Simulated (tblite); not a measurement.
# Relaxed scan, with input and output: C$_{4}$H$_{8}$OS

C$_{4}$H$_{8}$OS, computed with GFN2-xTB relaxed scan under a harmonic restraint, gas phase (tblite 0.8.0).

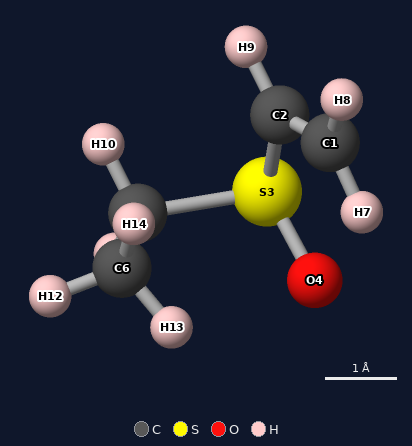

Fig. 1: The structure as given in the input (ball-and-stick view, seen at a tilt; atoms are numbered from 1 in the order of the input). Bond lengths as drawn: C–C 1.31 to 1.51 Å, C–H 1.08 to 1.09 Å, C–S 1.82 to 1.87 Å and O–S 1.46 Å.

**Input**
```
{"job": {"xc": "GFN2-xTB", "basis": "xTB", "coordinate": [["t", [4, 1, 3, 2], 0.3333333333333333], ["t", [1, 3, 4, 2], 0.3333333333333333], ["t", [3, 4, 1, 2], 0.3333333333333333]], "kind": "drive"}, "charge": 0, "multiplicity": 1}
C      2.015533    -0.848121     0.010628
C      1.441460     0.220901     0.516413
S      0.498083     1.345942    -0.553864
O      0.486300     0.727974    -1.880066
C     -1.151995     0.931366     0.221654
C     -1.524446    -0.506452    -0.056613
H      1.889672    -1.061713    -1.040033
H      2.607244    -1.537645     0.589272
H      1.510844     0.543029     1.542058
H     -1.069061     1.159435     1.281637
H     -1.859975     1.616891    -0.242798
H     -2.573720    -0.686451     0.167137
H     -1.352938    -0.715906    -1.111881
H     -0.917678    -1.189721     0.534290
```

The first line tells a small driver script what to run in tblite; the rest is the geometry in Å.

Run on 1 CPU thread, shared host.

Launched with:
```bash
OMP_NUM_THREADS=1 python <driver script> task.json out
```

**Log**
```
point  coordinate     E/eV
  0     38.000     -541.18911
  1     29.500     -540.79783
  2     19.600     -540.19940
  3      8.100     -539.44617
  4    -19.700     -540.14176
  5    -29.500     -540.73926
  6    -38.000     -541.13812
  7    -44.500     -541.26846
```

**Key numbers**

```tsv
quantity	value
outcome	converged
wall time	1.2 s
peak memory	0.19 GiB
```

Hardware used: one thread of AMD EPYC 9R45. The machine was shared with other jobs.
